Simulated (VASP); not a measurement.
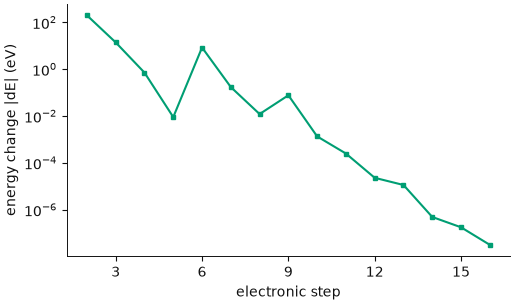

The plot shows the electronic steps of a calculation: energy change |dE|.

YN (P6_3mc, 4 atoms in the cell); VASP 6.6.1, DFT, PBE, plane waves, PAW; cutoff 520 eV, 12×12×6 k-mesh, Fermi–Dirac smearing of 0.02 eV.

### Did the calculation converge?

The run converged; it took 16 steps. The energy change falls unevenly and jumps up by a factor of two or more twice on the way down, most sharply at step 6 (by about 3 orders of magnitude). The jump at step 6 comes where the charge density, held fixed for the first 5 steps, starts to be updated.

Timing: the PBE single point behind this (4 atoms in its input) took 2.3 min of wall time on one MPI rank of Intel Xeon Platinum 8488C. Launch command: `mpirun -np 1 vasp_std`. The host was shared, so the time is rough.
